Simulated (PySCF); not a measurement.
# What a change does: excited-state calculation on C₂H₅BrOSi

System: C₂H₅BrOSi.
Method of run 1: TDDFT B3LYP/def2-SVPD, vertical, gas phase, core orbitals frozen in the response (PySCF 2.14.0).

The geometry comes from this level: PBE0-D3(BJ)/def2-SVP. Text and figures count atoms from 1; the logs count them from 0 in places.

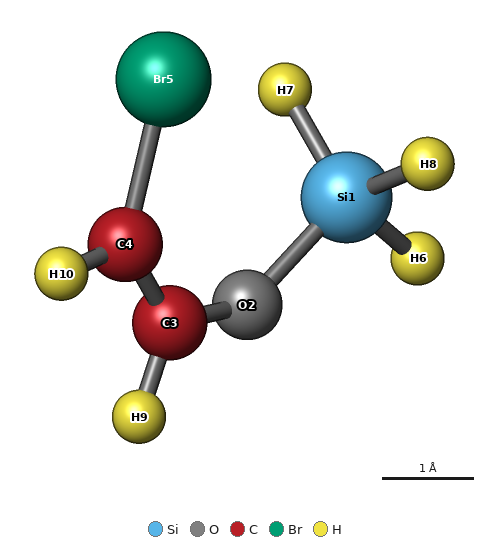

The input geometry (ball-and-stick view, seen at a tilt; atoms are numbered from 1 in the order of the input).

Input file, run 1:
```
{"job": {"kind": "uv", "xc": "B3LYP", "basis": "def2-SVPD", "ip": true}, "charge": 0, "multiplicity": 1}
Si     1.606899    -0.440469    -0.207444
O      0.013176    -0.986510    -0.110767
C     -1.183637    -0.467003     0.148680
C     -1.576563     0.811773     0.168279
Br    -0.456037     2.273001    -0.199074
H      2.391005    -1.705210    -0.244738
H      1.854295     0.332355    -1.454392
H      1.974090     0.346158     1.002502
H     -1.940808    -1.230474     0.365101
H     -2.608230     1.075589     0.397495
```

The first line tells a small driver script what to run in PySCF; the rest is the geometry in Å.

Launched with:
```bash
OMP_NUM_THREADS=1 python <driver script> task.json out
```

Hardware: 1 CPU thread, shared host.

Output (run 1):
```
coarse grid: 41648 points
cycle   1  E = -3017.5656905770  dE = -5.804e-01  |g| = 6.068e-01  |ddm| = 4.657e+00
cycle   2  E = -3017.4052475477  dE =  1.604e-01  |g| = 1.086e+00  |ddm| = 1.567e+00
cycle   3  E = -3017.6269923484  dE = -2.217e-01  |g| = 1.420e-01  |ddm| = 1.063e+00
cycle   4  E = -3017.6307244851  dE = -3.732e-03  |g| = 7.358e-02  |ddm| = 2.622e-01
cycle   5  E = -3017.6320867778  dE = -1.362e-03  |g| = 1.275e-02  |ddm| = 1.014e-01
cycle   6  E = -3017.6321278426  dE = -4.106e-05  |g| = 2.083e-03  |ddm| = 2.387e-02
cycle   7  E = -3017.6321290967  dE = -1.254e-06  |g| = 3.311e-04  |ddm| = 5.279e-03
final grid: 85488 points
cycle   8  E = -3017.6321305006  dE = -2.787e-08  |g| = 3.710e-04  |ddm| = 5.273e-03
cycle   9  E = -3017.6321304327  dE =  6.784e-08  |g| = 6.289e-04  |ddm| = 1.800e-03
cycle  10  E = -3017.6321305364  dE = -1.037e-07  |g| = 1.168e-04  |ddm| = 9.562e-04
cycle  11  E = -3017.6321305396  dE = -3.168e-09  |g| = 1.471e-05  |ddm| = 1.966e-04
cycle  12  E = -3017.6321305397  dE = -4.866e-11  |g| = 4.074e-06  |ddm| = 1.964e-05
converged SCF energy = -3017.6321305397

Static polarisability (au): isotropic 77.061, principal 58.929 79.090 93.163

Singlet excitations
state   eV       nm        f      main configurations
  1   5.1552    240.5   0.00033   H->L 0.88, H->L+1 0.09
  2   5.5085    225.1   0.00050   H->L+2 0.72, H->L+1 0.22
  3   6.0235    205.8   0.14472   H->L+1 0.60, H->L+2 0.20
  4   6.1734    200.8   0.02076   H->L+3 0.84
  5   6.5060    190.6   0.00095   H->L+4 0.93
  6   6.6685    185.9   0.00803   H-1->L 0.92
  7   6.7787    182.9   0.00690   H-1->L+1 0.48, H->L+5 0.43
  8   6.7882    182.6   0.01356   H->L+5 0.53, H-1->L+1 0.36
  9   7.0702    175.4   0.05006   H-1->L+2 0.79, H-1->L+1 0.12
 10   7.2778    170.4   0.01291   H->L+6 0.68, H->L+7 0.26

Triplet excitations (Tamm-Dancoff, eV): 4.0832 4.7019 5.4025 6.0583
Vertical ionisation energy (delta-SCF) = 8.8071 eV
```

For run 2 the input was changed thus:
```diff
-"xc": "B3LYP"
+"xc": "LC-wPBE"
```

What does this change do to the results?

The total energies belong to different methods, so their difference says nothing on which is more stable or more accurate. The HOMO goes from −6.60 to −9.42 eV. The LUMO goes from −0.30 to 1.83 eV. The dipole moment goes from 0.68 to 0.75 D. The lowest excitation goes from 5.16 to 5.79 eV. The strongest computed line goes from 6.02 to 6.57 eV (the strongest in each run, whichever transition that is). The functional changes from B3LYP to LC-wPBE. The number of SCF iterations is the same.

Output (run 2):
```
coarse grid: 41648 points
cycle   1  E = -3016.9556218140  dE = -4.931e-01  |g| = 6.019e-01  |ddm| = 4.476e+00
cycle   2  E = -3016.9589362247  dE = -3.314e-03  |g| = 6.441e-01  |ddm| = 1.444e+00
cycle   3  E = -3017.0336428345  dE = -7.471e-02  |g| = 7.399e-02  |ddm| = 6.113e-01
cycle   4  E = -3017.0349090687  dE = -1.266e-03  |g| = 2.593e-02  |ddm| = 1.557e-01
cycle   5  E = -3017.0350970218  dE = -1.880e-04  |g| = 7.666e-03  |ddm| = 7.227e-02
cycle   6  E = -3017.0351167129  dE = -1.969e-05  |g| = 2.315e-03  |ddm| = 2.066e-02
cycle   7  E = -3017.0351187970  dE = -2.084e-06  |g| = 7.240e-04  |ddm| = 7.648e-03
final grid: 85488 points
cycle   8  E = -3017.0350784335  dE = -2.857e-07  |g| = 7.669e-04  |ddm| = 3.866e-03
cycle   9  E = -3017.0350785126  dE = -7.916e-08  |g| = 6.493e-04  |ddm| = 2.125e-03
cycle  10  E = -3017.0350786090  dE = -9.636e-08  |g| = 8.087e-05  |ddm| = 9.214e-04
cycle  11  E = -3017.0350786121  dE = -3.069e-09  |g| = 3.946e-05  |ddm| = 2.028e-04
cycle  12  E = -3017.0350786130  dE = -9.500e-10  |g| = 1.194e-05  |ddm| = 1.750e-04
converged SCF energy = -3017.0350786130

Static polarisability (au): isotropic 74.224, principal 57.365 75.749 89.557

Singlet excitations
state   eV       nm        f      main configurations
  1   5.7872    214.2   0.00022   H->L 0.47, H->L+5 0.11
  2   6.5666    188.8   0.24364   H->L+2 0.57, H->L+3 0.35
  3   6.6874    185.4   0.00253   H->L+1 0.83
  4   7.0740    175.3   0.00059   H-1->L 0.49, H-1->L+5 0.08
  5   7.5061    165.2   0.00471   H->L+3 0.24, H->L+4 0.22, H->L+5 0.18
  6   7.7969    159.0   0.00063   H-1->L+2 0.50, H-1->L+3 0.29
  7   7.9004    156.9   0.04139   H->L+4 0.52, H->L+3 0.12
  8   7.9812    155.3   0.00400   H->L+5 0.41, H->L 0.16, H->L+9 0.09
  9   8.0861    153.3   0.05534   H-1->L+1 0.44, H-2->L+1 0.14
 10   8.3549    148.4   0.00125   H-3->L 0.19, H-2->L+2 0.13, H-2->L 0.09

Triplet excitations (Tamm-Dancoff, eV): 3.9925 5.2019 6.3039 6.4989
Vertical ionisation energy (delta-SCF) = 9.0822 eV
```

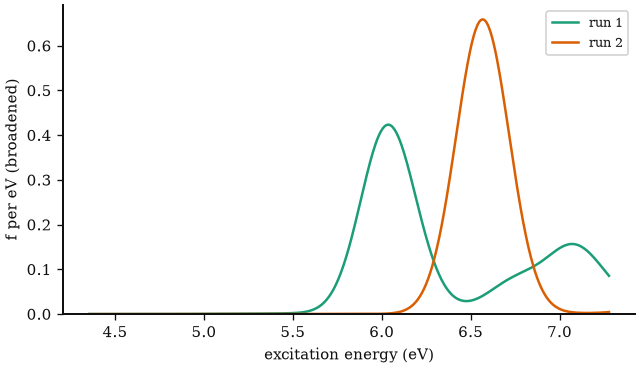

Absorption of the two runs from their computed states, each broadened by a Gaussian of 0.35 eV full width; the range ends where the shorter list of states ends.

The two runs side by side:

| quantity | run 1 | run 2 |
| --- | --- | --- |
| outcome | converged | converged |
| total energy (hartree) | −3017.632131 | −3017.035079 |
| HOMO (eV) | −6.60 | −9.42 |
| LUMO (eV) | −0.30 | 1.83 |
| dipole moment (D) | 0.68 | 0.75 |
| lowest excitation (eV) | 5.16 | 5.79 |
| SCF iterations | 12 | 12 |
| strongest computed line (eV) | 6.02 | 6.57 |
| basis functions | 168 | 168 |
| wall time (shared host) | 46 s | 78 s |

For both runs: Spin–orbit coupling is left out, which matters for the heavy atoms.

Hardware used for the timed runs behind this: one thread of Intel Xeon Platinum 8259CL. The machines were shared with other jobs.
